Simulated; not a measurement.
## Molecular dynamics of AlH₄ClO₂ (part 1 of 5)

System: AlH₄ClO₂.
Method: RHF/cc-pVDZ.

It belongs to a series of runs on one base structure; here: dynamics from the highest image of the converged band. Figures and captions count atoms from 1; the log counts them from 0 in places.

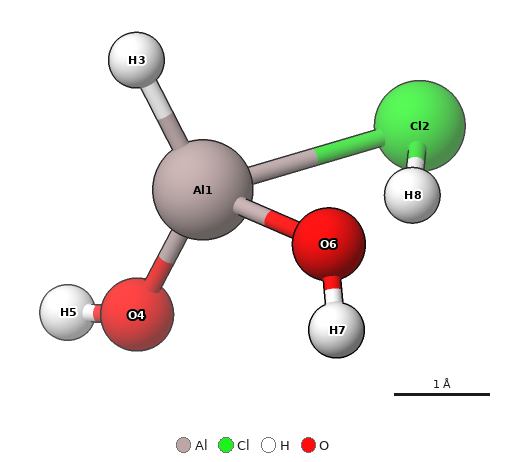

**Figure 1.** The structure as given in the input (ball-and-stick view, seen at a tilt; atoms are numbered from 1 in the order of the input). Sticks mark near contacts.

### The input
```yaml
crystal:
  periodic: [false, false, false]
  atoms:
    - { symbol: Al, position_ang: [-0.155139, 0.345402, -0.10405] }
    - { symbol: Cl, position_ang: [0.115779, -0.005228, 2.484948] }
    - { symbol: H, position_ang: [1.221143, -0.094861, -0.701384] }
    - { symbol: O, position_ang: [-1.692621, -0.215218, -0.605042] }
    - { symbol: H, position_ang: [-1.890494, -1.007137, -1.076047] }
    - { symbol: O, position_ang: [-0.298866, 1.954725, 0.690477] }
    - { symbol: H, position_ang: [-1.045986, 2.524241, 0.56389] }
    - { symbol: H, position_ang: [-0.140518, 1.268875, 1.90221] }
basis:
  gaussian: { orbitals: cc-pVDZ }
hamiltonian:
  xc: hf
md:
  timestep: 0.5
  n_steps: 200
  ensemble: nve
  temperature: 100.0
  initial_velocities: maxwell_boltzmann
  seed: 4040
```

Launch command:
```bash
dft run input.yaml --threads 1 --pin off --max-ram 2048MiB --backend cpu --events-out ev --progress --plain --runs-dir out
```

### What the program printed
```
Engine: dft, aarch64-unknown-linux-gnu
Functional definition: HF
  exchange = exact_x
  correlation = 0
899 factors; integrals over basis functions are off by at most 3.6e-4 eV
mean field evaluation 1: about -23223.2913 eV, gradient 4.5e1 eV
mean field evaluation 2: about -23223.2925 eV, gradient 4.5e1 eV
mean field evaluation 4: about -23227.2269 eV, gradient 2.4e0 eV
mean field evaluation 8: about -23227.2509 eV, gradient 8.7e-5 eV
mean field -23227.25093936 eV, -853.5857280253 hartree, gradient 8.7e-5 eV, S^2 0.000000; 0 other end points of the search recorded, 0 dependent functions left out
the calculation of the forces begins
reference -23227.25093936 eV, -853.5857280253 hartree; 25, 25 occupied and 59, 59 virtual orbitals, 899 factors
md step     0: t =     0.00 fs  T =   100.0 K  F+E_penalty+E_count = -23227.25093936 eV  E_kin = 0.077556 eV  conserved = -23227.17338336 eV  (25 SCF iters)
these checks for a lower state are left out or cut short: starts, cluster_reference, orbital_swaps, neighbouring_geometries, increment
899 factors; integrals over basis functions are off by at most 3.6e-4 eV
mean field evaluation 16: about -23227.2501 eV, gradient 5.9e-5 eV
mean field -23227.25005199 eV, -853.5856954150 hartree, gradient 5.9e-5 eV, S^2 0.000000; 0 other end points of the search recorded, 0 dependent functions left out
the calculation of the forces begins
reference -23227.25005199 eV, -853.5856954150 hartree; 25, 25 occupied and 59, 59 virtual orbitals, 899 factors
md step     1: t =     0.50 fs  T =    98.9 K  F+E_penalty+E_count = -23227.25005199 eV  E_kin = 0.076697 eV  conserved = -23227.17335536 eV  (33 SCF iters)
[... from here on the SCF iterations and repeated set-up lines of each step are left out, up to the last step ...]
md step     2: t =     1.00 fs  T =    96.0 K  F+E_penalty+E_count = -23227.24775961 eV  E_kin = 0.074475 eV  conserved = -23227.17328481 eV  (32 SCF iters)
md step     3: t =     1.50 fs  T =    92.8 K  F+E_penalty+E_count = -23227.24514656 eV  E_kin = 0.071935 eV  conserved = -23227.17321146 eV  (33 SCF iters)
md step     4: t =     2.00 fs  T =    90.5 K  F+E_penalty+E_count = -23227.24333863 eV  E_kin = 0.070162 eV  conserved = -23227.17317691 eV  (33 SCF iters)
md step     5: t =     2.50 fs  T =    89.8 K  F+E_penalty+E_count = -23227.24287270 eV  E_kin = 0.069677 eV  conserved = -23227.17319601 eV  (32 SCF iters)
md step     6: t =     3.00 fs  T =    90.5 K  F+E_penalty+E_count = -23227.24347189 eV  E_kin = 0.070225 eV  conserved = -23227.17324703 eV  (33 SCF iters)
md step     7: t =     3.50 fs  T =    91.7 K  F+E_penalty+E_count = -23227.24437113 eV  E_kin = 0.071082 eV  conserved = -23227.17328948 eV  (33 SCF iters)
md step     8: t =     4.00 fs  T =    92.4 K  F+E_penalty+E_count = -23227.24493021 eV  E_kin = 0.071637 eV  conserved = -23227.17329363 eV  (33 SCF iters)
md step     9: t =     4.50 fs  T =    92.6 K  F+E_penalty+E_count = -23227.24509187 eV  E_kin = 0.071833 eV  conserved = -23227.17325854 eV  (33 SCF iters)
md step    10: t =     5.00 fs  T =    93.1 K  F+E_penalty+E_count = -23227.24540538 eV  E_kin = 0.072196 eV  conserved = -23227.17320903 eV  (33 SCF iters)
md step    11: t =     5.50 fs  T =    94.7 K  F+E_penalty+E_count = -23227.24664997 eV  E_kin = 0.073471 eV  conserved = -23227.17317886 eV  (32 SCF iters)
md step    12: t =     6.00 fs  T =    98.1 K  F+E_penalty+E_count = -23227.24931306 eV  E_kin = 0.076121 eV  conserved = -23227.17319204 eV  (33 SCF iters)
md step    13: t =     6.50 fs  T =   103.1 K  F+E_penalty+E_count = -23227.25321578 eV  E_kin = 0.079965 eV  conserved = -23227.17325068 eV  (33 SCF iters)
md step    14: t =     7.00 fs  T =   108.5 K  F+E_penalty+E_count = -23227.25748027 eV  E_kin = 0.084147 eV  conserved = -23227.17333302 eV  (33 SCF iters)
md step    15: t =     7.50 fs  T =   112.8 K  F+E_penalty+E_count = -23227.26087241 eV  E_kin = 0.087471 eV  conserved = -23227.17340154 eV  (54 SCF iters)
md step    16: t =     8.00 fs  T =   114.7 K  F+E_penalty+E_count = -23227.26238368 eV  E_kin = 0.088963 eV  conserved = -23227.17342089 eV  (32 SCF iters)
md step    17: t =     8.50 fs  T =   114.0 K  F+E_penalty+E_count = -23227.26177291 eV  E_kin = 0.088395 eV  conserved = -23227.17337769 eV  (33 SCF iters)
md step    18: t =     9.00 fs  T =   111.5 K  F+E_penalty+E_count = -23227.25975707 eV  E_kin = 0.086465 eV  conserved = -23227.17329252 eV  (33 SCF iters)
md step    19: t =     9.50 fs  T =   108.9 K  F+E_penalty+E_count = -23227.25768622 eV  E_kin = 0.084476 eV  conserved = -23227.17321027 eV  (32 SCF iters)
md step    20: t =    10.00 fs  T =   107.9 K  F+E_penalty+E_count = -23227.25685473 eV  E_kin = 0.083682 eV  conserved = -23227.17317251 eV  (33 SCF iters)
md step    21: t =    10.50 fs  T =   109.2 K  F+E_penalty+E_count = -23227.25787106 eV  E_kin = 0.084681 eV  conserved = -23227.17318985 eV  (33 SCF iters)
md step    22: t =    11.00 fs  T =   112.5 K  F+E_penalty+E_count = -23227.26049123 eV  E_kin = 0.087253 eV  conserved = -23227.17323852 eV  (33 SCF iters)
md step    23: t =    11.50 fs  T =   116.9 K  F+E_penalty+E_count = -23227.26397539 eV  E_kin = 0.090694 eV  conserved = -23227.17328153 eV  (33 SCF iters)
md step    24: t =    12.00 fs  T =   121.7 K  F+E_penalty+E_count = -23227.26765592 eV  E_kin = 0.094361 eV  conserved = -23227.17329466 eV  (33 SCF iters)
md step    25: t =    12.50 fs  T =   126.4 K  F+E_penalty+E_count = -23227.27131628 eV  E_kin = 0.098037 eV  conserved = -23227.17327915 eV  (33 SCF iters)
md step    26: t =    13.00 fs  T =   131.4 K  F+E_penalty+E_count = -23227.27518212 eV  E_kin = 0.101927 eV  conserved = -23227.17325554 eV  (33 SCF iters)
md step    27: t =    13.50 fs  T =   137.1 K  F+E_penalty+E_count = -23227.27960836 eV  E_kin = 0.106360 eV  conserved = -23227.17324847 eV  (33 SCF iters)
md step    28: t =    14.00 fs  T =   143.7 K  F+E_penalty+E_count = -23227.28469897 eV  E_kin = 0.111427 eV  conserved = -23227.17327157 eV  (33 SCF iters)
md step    29: t =    14.50 fs  T =   150.6 K  F+E_penalty+E_count = -23227.29009367 eV  E_kin = 0.116774 eV  conserved = -23227.17331951 eV  (33 SCF iters)
md step    30: t =    15.00 fs  T =   156.9 K  F+E_penalty+E_count = -23227.29505018 eV  E_kin = 0.121681 eV  conserved = -23227.17336947 eV  (33 SCF iters)
md step    31: t =    15.50 fs  T =   161.7 K  F+E_penalty+E_count = -23227.29880390 eV  E_kin = 0.125413 eV  conserved = -23227.17339091 eV  (33 SCF iters)
md step    32: t =    16.00 fs  T =   164.6 K  F+E_penalty+E_count = -23227.30104111 eV  E_kin = 0.127678 eV  conserved = -23227.17336289 eV  (33 SCF iters)
md step    33: t =    16.50 fs  T =   166.2 K  F+E_penalty+E_count = -23227.30221369 eV  E_kin = 0.128923 eV  conserved = -23227.17329075 eV  (33 SCF iters)
md step    34: t =    17.00 fs  T =   167.9 K  F+E_penalty+E_count = -23227.30344480 eV  E_kin = 0.130235 eV  conserved = -23227.17320964 eV  (33 SCF iters)
md step    35: t =    17.50 fs  T =   171.3 K  F+E_penalty+E_count = -23227.30598315 eV  E_kin = 0.132816 eV  conserved = -23227.17316673 eV  (33 SCF iters)
md step    36: t =    18.00 fs  T =   177.0 K  F+E_penalty+E_count = -23227.31048371 eV  E_kin = 0.137293 eV  conserved = -23227.17319068 eV  (33 SCF iters)
md step    37: t =    18.50 fs  T =   184.8 K  F+E_penalty+E_count = -23227.31657805 eV  E_kin = 0.143308 eV  conserved = -23227.17327038 eV  (33 SCF iters)
md step    38: t =    19.00 fs  T =   193.0 K  F+E_penalty+E_count = -23227.32304426 eV  E_kin = 0.149682 eV  conserved = -23227.17336228 eV  (33 SCF iters)
md step    39: t =    19.50 fs  T =   199.9 K  F+E_penalty+E_count = -23227.32847167 eV  E_kin = 0.155053 eV  conserved = -23227.17341855 eV  (33 SCF iters)
md step    40: t =    20.00 fs  T =   204.5 K  F+E_penalty+E_count = -23227.33199684 eV  E_kin = 0.158582 eV  conserved = -23227.17341439 eV  (33 SCF iters)
md step    41: t =    20.50 fs  T =   206.7 K  F+E_penalty+E_count = -23227.33369568 eV  E_kin = 0.160339 eV  conserved = -23227.17335619 eV  (33 SCF iters)
md step    42: t =    21.00 fs  T =   207.9 K  F+E_penalty+E_count = -23227.33448422 eV  E_kin = 0.161210 eV  conserved = -23227.17327454 eV  (33 SCF iters)
md step    43: t =    21.50 fs  T =   209.4 K  F+E_penalty+E_count = -23227.33564370 eV  E_kin = 0.162436 eV  conserved = -23227.17320722 eV  (33 SCF iters)
md step    44: t =    22.00 fs  T =   212.8 K  F+E_penalty+E_count = -23227.33822738 eV  E_kin = 0.165044 eV  conserved = -23227.17318335 eV  (33 SCF iters)
md step    45: t =    22.50 fs  T =   218.4 K  F+E_penalty+E_count = -23227.34260592 eV  E_kin = 0.169394 eV  conserved = -23227.17321180 eV  (33 SCF iters)
md step    46: t =    23.00 fs  T =   225.7 K  F+E_penalty+E_count = -23227.34833651 eV  E_kin = 0.175060 eV  conserved = -23227.17327693 eV  (33 SCF iters)
md step    47: t =    23.50 fs  T =   233.5 K  F+E_penalty+E_count = -23227.35441329 eV  E_kin = 0.181067 eV  conserved = -23227.17334584 eV  (33 SCF iters)
md step    48: t =    24.00 fs  T =   240.3 K  F+E_penalty+E_count = -23227.35977846 eV  E_kin = 0.186392 eV  conserved = -23227.17338621 eV  (54 SCF iters)
md step    49: t =    24.50 fs  T =   245.5 K  F+E_penalty+E_count = -23227.36381211 eV  E_kin = 0.190426 eV  conserved = -23227.17338660 eV  (33 SCF iters)
md step    50: t =    25.00 fs  T =   249.0 K  F+E_penalty+E_count = -23227.36649919 eV  E_kin = 0.193136 eV  conserved = -23227.17336328 eV  (32 SCF iters)
md step    51: t =    25.50 fs  T =   251.2 K  F+E_penalty+E_count = -23227.36818118 eV  E_kin = 0.194836 eV  conserved = -23227.17334544 eV  (33 SCF iters)
md step    52: t =    26.00 fs  T =   252.4 K  F+E_penalty+E_count = -23227.36912288 eV  E_kin = 0.195774 eV  conserved = -23227.17334853 eV  (33 SCF iters)
md step    53: t =    26.50 fs  T =   252.6 K  F+E_penalty+E_count = -23227.36928317 eV  E_kin = 0.195922 eV  conserved = -23227.17336089 eV  (33 SCF iters)
md step    54: t =    27.00 fs  T =   251.6 K  F+E_penalty+E_count = -23227.36848770 eV  E_kin = 0.195132 eV  conserved = -23227.17335533 eV  (33 SCF iters)
md step    55: t =    27.50 fs  T =   249.5 K  F+E_penalty+E_count = -23227.36683523 eV  E_kin = 0.193521 eV  conserved = -23227.17331411 eV  (33 SCF iters)
md step    56: t =    28.00 fs  T =   247.2 K  F+E_penalty+E_count = -23227.36496768 eV  E_kin = 0.191723 eV  conserved = -23227.17324452 eV  (33 SCF iters)
md step    57: t =    28.50 fs  T =   246.0 K  F+E_penalty+E_count = -23227.36395813 eV  E_kin = 0.190781 eV  conserved = -23227.17317669 eV  (33 SCF iters)
md step    58: t =    29.00 fs  T =   247.2 K  F+E_penalty+E_count = -23227.36485096 eV  E_kin = 0.191705 eV  conserved = -23227.17314615 eV  (33 SCF iters)
md step    59: t =    29.50 fs  T =   251.3 K  F+E_penalty+E_count = -23227.36810992 eV  E_kin = 0.194934 eV  conserved = -23227.17317558 eV  (33 SCF iters)
md step    60: t =    30.00 fs  T =   257.9 K  F+E_penalty+E_count = -23227.37326764 eV  E_kin = 0.200005 eV  conserved = -23227.17326224 eV  (33 SCF iters)
md step    61: t =    30.50 fs  T =   265.1 K  F+E_penalty+E_count = -23227.37897494 eV  E_kin = 0.205600 eV  conserved = -23227.17337535 eV  (33 SCF iters)
md step    62: t =    31.00 fs  T =   270.8 K  F+E_penalty+E_count = -23227.38348221 eV  E_kin = 0.210015 eV  conserved = -23227.17346713 eV  (32 SCF iters)
md step    63: t =    31.50 fs  T =   273.2 K  F+E_penalty+E_count = -23227.38538694 eV  E_kin = 0.211894 eV  conserved = -23227.17349257 eV  (33 SCF iters)
md step    64: t =    32.00 fs  T =   271.9 K  F+E_penalty+E_count = -23227.38432337 eV  E_kin = 0.210889 eV  conserved = -23227.17343441 eV  (33 SCF iters)
md step    65: t =    32.50 fs  T =   268.1 K  F+E_penalty+E_count = -23227.38121413 eV  E_kin = 0.207896 eV  conserved = -23227.17331787 eV  (33 SCF iters)
md step    66: t =    33.00 fs  T =   263.9 K  F+E_penalty+E_count = -23227.37786823 eV  E_kin = 0.204666 eV  conserved = -23227.17320211 eV  (32 SCF iters)
md step    67: t =    33.50 fs  T =   261.7 K  F+E_penalty+E_count = -23227.37607329 eV  E_kin = 0.202927 eV  conserved = -23227.17314647 eV  (33 SCF iters)
md step    68: t =    34.00 fs  T =   262.4 K  F+E_penalty+E_count = -23227.37669062 eV  E_kin = 0.203516 eV  conserved = -23227.17317441 eV  (33 SCF iters)
md step    69: t =    34.50 fs  T =   265.7 K  F+E_penalty+E_count = -23227.37929859 eV  E_kin = 0.206038 eV  conserved = -23227.17326086 eV  (33 SCF iters)
md step    70: t =    35.00 fs  T =   269.8 K  F+E_penalty+E_count = -23227.38256996 eV  E_kin = 0.209218 eV  conserved = -23227.17335236 eV  (33 SCF iters)
md step    71: t =    35.50 fs  T =   272.9 K  F+E_penalty+E_count = -23227.38508562 eV  E_kin = 0.211684 eV  conserved = -23227.17340164 eV  (33 SCF iters)
md step    72: t =    36.00 fs  T =   274.2 K  F+E_penalty+E_count = -23227.38606511 eV  E_kin = 0.212674 eV  conserved = -23227.17339139 eV  (33 SCF iters)
md step    73: t =    36.50 fs  T =   273.7 K  F+E_penalty+E_count = -23227.38564342 eV  E_kin = 0.212307 eV  conserved = -23227.17333678 eV  (33 SCF iters)
md step    74: t =    37.00 fs  T =   272.5 K  F+E_penalty+E_count = -23227.38464692 eV  E_kin = 0.211376 eV  conserved = -23227.17327115 eV  (33 SCF iters)
md step    75: t =    37.50 fs  T =   271.9 K  F+E_penalty+E_count = -23227.38408108 eV  E_kin = 0.210854 eV  conserved = -23227.17322672 eV  (33 SCF iters)
md step    76: t =    38.00 fs  T =   272.6 K  F+E_penalty+E_count = -23227.38463086 eV  E_kin = 0.211411 eV  conserved = -23227.17321939 eV  (33 SCF iters)
md step    77: t =    38.50 fs  T =   274.9 K  F+E_penalty+E_count = -23227.38641254 eV  E_kin = 0.213170 eV  conserved = -23227.17324282 eV  (33 SCF iters)
md step    78: t =    39.00 fs  T =   278.2 K  F+E_penalty+E_count = -23227.38906755 eV  E_kin = 0.215792 eV  conserved = -23227.17327507 eV  (33 SCF iters)
md step    79: t =    39.50 fs  T =   282.1 K  F+E_penalty+E_count = -23227.39210320 eV  E_kin = 0.218811 eV  conserved = -23227.17329265 eV  (33 SCF iters)
md step    80: t =    40.00 fs  T =   286.2 K  F+E_penalty+E_count = -23227.39524539 eV  E_kin = 0.221957 eV  conserved = -23227.17328871 eV  (33 SCF iters)
md step    81: t =    40.50 fs  T =   290.4 K  F+E_penalty+E_count = -23227.39853750 eV  E_kin = 0.225257 eV  conserved = -23227.17328001 eV  (53 SCF iters)
md step    82: t =    41.00 fs  T =   295.0 K  F+E_penalty+E_count = -23227.40208866 eV  E_kin = 0.228795 eV  conserved = -23227.17329385 eV  (33 SCF iters)
md step    83: t =    41.50 fs  T =   299.6 K  F+E_penalty+E_count = -23227.40566844 eV  E_kin = 0.232326 eV  conserved = -23227.17334293 eV  (33 SCF iters)
md step    84: t =    42.00 fs  T =   303.2 K  F+E_penalty+E_count = -23227.40852906 eV  E_kin = 0.235121 eV  conserved = -23227.17340782 eV  (33 SCF iters)
md step    85: t =    42.50 fs  T =   304.6 K  F+E_penalty+E_count = -23227.40970530 eV  E_kin = 0.236259 eV  conserved = -23227.17344591 eV  (33 SCF iters)
md step    86: t =    43.00 fs  T =   303.3 K  F+E_penalty+E_count = -23227.40865231 eV  E_kin = 0.235230 eV  conserved = -23227.17342207 eV  (32 SCF iters)
md step    87: t =    43.50 fs  T =   299.7 K  F+E_penalty+E_count = -23227.40577341 eV  E_kin = 0.232439 eV  conserved = -23227.17333476 eV  (32 SCF iters)
md step    88: t =    44.00 fs  T =   295.6 K  F+E_penalty+E_count = -23227.40244021 eV  E_kin = 0.229220 eV  conserved = -23227.17321979 eV  (33 SCF iters)
md step    89: t =    44.50 fs  T =   293.1 K  F+E_penalty+E_count = -23227.40044376 eV  E_kin = 0.227313 eV  conserved = -23227.17313101 eV  (33 SCF iters)
md step    90: t =    45.00 fs  T =   294.1 K  F+E_penalty+E_count = -23227.40116646 eV  E_kin = 0.228055 eV  conserved = -23227.17311158 eV  (33 SCF iters)
md step    91: t =    45.50 fs  T =   298.8 K  F+E_penalty+E_count = -23227.40491084 eV  E_kin = 0.231738 eV  conserved = -23227.17317308 eV  (33 SCF iters)
md step    92: t =    46.00 fs  T =   306.1 K  F+E_penalty+E_count = -23227.41071606 eV  E_kin = 0.237426 eV  conserved = -23227.17329024 eV  (32 SCF iters)
md step    93: t =    46.50 fs  T =   313.8 K  F+E_penalty+E_count = -23227.41674676 eV  E_kin = 0.243334 eV  conserved = -23227.17341262 eV  (33 SCF iters)
md step    94: t =    47.00 fs  T =   319.2 K  F+E_penalty+E_count = -23227.42107807 eV  E_kin = 0.247591 eV  conserved = -23227.17348690 eV  (33 SCF iters)
md step    95: t =    47.50 fs  T =   321.1 K  F+E_penalty+E_count = -23227.42252681 eV  E_kin = 0.249045 eV  conserved = -23227.17348159 eV  (32 SCF iters)
md step    96: t =    48.00 fs  T =   319.4 K  F+E_penalty+E_count = -23227.42114167 eV  E_kin = 0.247738 eV  conserved = -23227.17340344 eV  (32 SCF iters)
md step    97: t =    48.50 fs  T =   315.6 K  F+E_penalty+E_count = -23227.41809806 eV  E_kin = 0.244802 eV  conserved = -23227.17329597 eV  (33 SCF iters)
md step    98: t =    49.00 fs  T =   311.8 K  F+E_penalty+E_count = -23227.41503400 eV  E_kin = 0.241819 eV  conserved = -23227.17321496 eV  (32 SCF iters)
md step    99: t =    49.50 fs  T =   309.5 K  F+E_penalty+E_count = -23227.41319762 eV  E_kin = 0.240002 eV  conserved = -23227.17319565 eV  (32 SCF iters)
md step   100: t =    50.00 fs  T =   309.0 K  F+E_penalty+E_count = -23227.41290342 eV  E_kin = 0.239669 eV  conserved = -23227.17323448 eV  (33 SCF iters)
md step   101: t =    50.50 fs  T =   309.8 K  F+E_penalty+E_count = -23227.41357665 eV  E_kin = 0.240279 eV  conserved = -23227.17329762 eV  (33 SCF iters)
md step   102: t =    51.00 fs  T =   310.6 K  F+E_penalty+E_count = -23227.41425929 eV  E_kin = 0.240912 eV  conserved = -23227.17334775 eV  (33 SCF iters)
md step   103: t =    51.50 fs  T =   310.5 K  F+E_penalty+E_count = -23227.41418523 eV  E_kin = 0.240820 eV  conserved = -23227.17336492 eV  (33 SCF iters)
md step   104: t =    52.00 fs  T =   309.1 K  F+E_penalty+E_count = -23227.41309466 eV  E_kin = 0.239743 eV  conserved = -23227.17335195 eV  (33 SCF iters)
md step   105: t =    52.50 fs  T =   306.7 K  F+E_penalty+E_count = -23227.41120332 eV  E_kin = 0.237879 eV  conserved = -23227.17332461 eV  (33 SCF iters)
md step   106: t =    53.00 fs  T =   303.9 K  F+E_penalty+E_count = -23227.40896029 eV  E_kin = 0.235661 eV  conserved = -23227.17329925 eV  (33 SCF iters)
md step   107: t =    53.50 fs  T =   301.1 K  F+E_penalty+E_count = -23227.40678642 eV  E_kin = 0.233502 eV  conserved = -23227.17328471 eV  (33 SCF iters)
md step   108: t =    54.00 fs  T =   298.7 K  F+E_penalty+E_count = -23227.40492770 eV  E_kin = 0.231647 eV  conserved = -23227.17328028 eV  (33 SCF iters)
md step   109: t =    54.50 fs  T =   296.8 K  F+E_penalty+E_count = -23227.40346220 eV  E_kin = 0.230184 eV  conserved = -23227.17327847 eV  (33 SCF iters)
md step   110: t =    55.00 fs  T =   295.5 K  F+E_penalty+E_count = -23227.40241751 eV  E_kin = 0.229146 eV  conserved = -23227.17327107 eV  (33 SCF iters)
md step   111: t =    55.50 fs  T =   294.8 K  F+E_penalty+E_count = -23227.40189984 eV  E_kin = 0.228643 eV  conserved = -23227.17325675 eV  (32 SCF iters)
md step   112: t =    56.00 fs  T =   295.1 K  F+E_penalty+E_count = -23227.40211245 eV  E_kin = 0.228866 eV  conserved = -23227.17324623 eV  (33 SCF iters)
md step   113: t =    56.50 fs  T =   296.5 K  F+E_penalty+E_count = -23227.40318825 eV  E_kin = 0.229930 eV  conserved = -23227.17325845 eV  (33 SCF iters)
```

Time and hardware: the run behind this (8 atoms in its input) took 4.9 min on one thread of Arm Neoverse V1, with a peak memory of 0.15 GiB. The host was shared with other jobs. The program was a development build.
